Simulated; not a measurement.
# Neighbours in GeCl₂, shell by shell

GeCl₂, cubic, space group Fm3̄m (No. 225); a = 6.413 Å. Cell and atoms were relaxed with LDA.

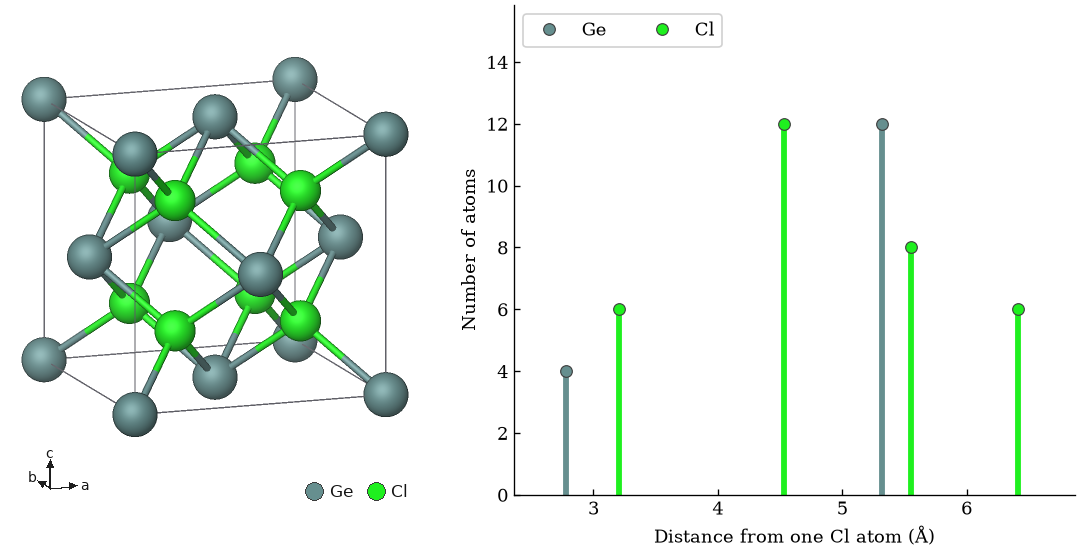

Counting outward from one Cl, the atoms come in shells: 4 Ge at 2.78 Å, 6 Cl at 3.21 Å, 12 Cl at 4.53 Å and 12 Ge at 5.32 Å. These are the distances at which a pair distribution function of the crystal peaks. The nearest other Cl atoms lie 3.21 Å away, 1.15 times as far as the first shell.

| distance (Å) | element | atoms |
| --- | --- | --- |
| 2.777 | Ge | 4 |
| 3.207 | Cl | 6 |
| 4.535 | Cl | 12 |
| 5.318 | Ge | 12 |
| 5.554 | Cl | 8 |
| 6.413 | Cl | 6 |

This arrangement was built for the calculation; it isn't taken from a measured crystal.

The run (cell relaxation, LDA, GeCl2, 3 atoms, k-mesh 8×8×8, cutoff 420 eV) took 6 s on 2 threads of Arm Neoverse V1, shared host.
